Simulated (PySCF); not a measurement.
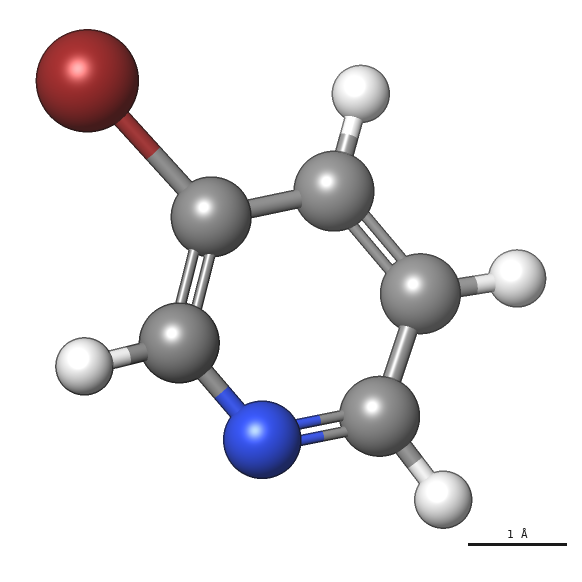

Double and triple bonds are drawn as two and three sticks. Colours: bromine red, carbon grey, nitrogen blue, hydrogen white.

The computed structure is the end point of a GFN2-xTB optimisation. No frequency run is at hand to confirm it as a minimum.

> Count the atoms of each element.

C₅H₄BrN, 11 atoms: 5 carbon, 4 hydrogen, 1 bromine and 1 nitrogen.

> What is the point group of this geometry?

Cs.

> Count the bonded pairs by element.

4 C–C, 4 C–H, 2 C–N, 1 C–Br.

> Name some functional groups or characteristic bonds that it holds.

Among them: C–Br bond.

The parts below concern this one geometry. Atoms keep their numbers from picture to picture.

Shape

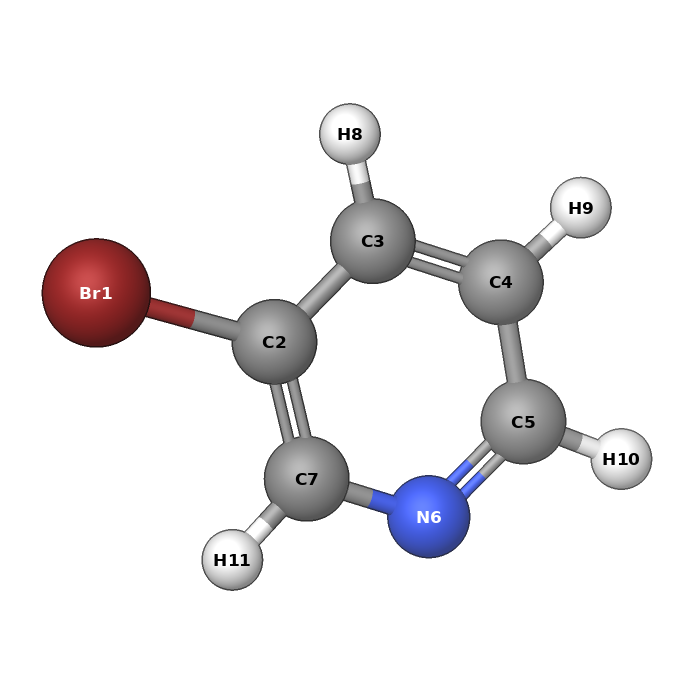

No frequency run is at hand to confirm it as a minimum.

Estimate the angles Br1–C2–C3, Br1–C2–C7, C2–C3–C4, C2–C3–H8, C2–C7–N6, C3–C4–C5, C3–C4–H9, C4–C3–H8, C5–C4–H9, C5–N6–C7, N6–C5–H10, N6–C7–H11.

| angle | degrees |
| --- | --- |
| Br1–C2–C3 | 120.2 |
| Br1–C2–C7 | 120.3 |
| C2–C3–C4 | 117.9 |
| C2–C3–H8 | 120.7 |
| C2–C7–N6 | 122.1 |
| C3–C4–C5 | 118.4 |
| C3–C4–H9 | 120.6 |
| C4–C3–H8 | 121.4 |
| C5–C4–H9 | 121.0 |
| C5–N6–C7 | 118.9 |
| N6–C5–H10 | 115.5 |
| N6–C7–H11 | 116.5 |

Electronic properties

No frequency run is at hand to confirm it as a minimum. Properties computed with B3LYP/pcJ-1 (pcSseg-1 on Br), gas phase (PySCF 2.14.0).

Predict the main results.

- dipole moment: 2.02 D
- HOMO energy (Kohn–Sham orbital): −7.23 eV
- LUMO energy (Kohn–Sham orbital): −1.31 eV
- HOMO–LUMO gap: 5.91 eV

Spin–spin coupling

No frequency run is at hand to confirm it as a minimum. Method: B3LYP/pcJ-1 (pcSseg-1 on Br) indirect spin-spin coupling, non-relativistic, gas phase (PySCF 2.14.0). Isotopes: 13C, 1H, 15N.

Give the spin–spin coupling constants of these pairs, with the number of bonds between them: C2/N6, C4/N6, N6/H11, N6/H10, C3/N6.

```tsv
pair	bonds apart	J (Hz)
C2, N6	2	3.9
C4, N6	2	2.5
N6, H11	2	−12.2
N6, H10	2	−12.1
C3, N6	3	−3.7
```

Quadrupole coupling

No frequency run is at hand to confirm it as a minimum. Electric field gradients from the ground-state density, B3LYP/pcJ-1 (pcSseg-1 on Br) (PySCF 2.14.0), non-relativistic apart from any core potentials.

Give the largest field-gradient component, the quadrupole coupling constant and the asymmetry for 79Br at Br1 (Q = 313 mb), 14N at N6 (Q = 20.44 mb), 2H at H8 (Q = 2.86 mb), 2H at H9 (Q = 2.86 mb), 2H at H10 (Q = 2.86 mb), 2H at H11 (Q = 2.86 mb).

```
atom  V_zz (a.u.)  e²qQ/h (MHz)     η
 Br1        8.061         592.9  0.05
  N6       −1.149         −5.52  0.39
  H8        0.312         0.210  0.07
  H9        0.317         0.213  0.07
 H10        0.310         0.208  0.07
 H11        0.307         0.206  0.07
```

The geometry is semi-empirical. Around Br such bond lengths and angles can be off by a tenth of an ångström or more and by several degrees, and values that hang on the shape move with them.

Run time: the PySCF run behind this (11 atoms in its input) took 46 s (wall time) on one thread (processor not recorded).
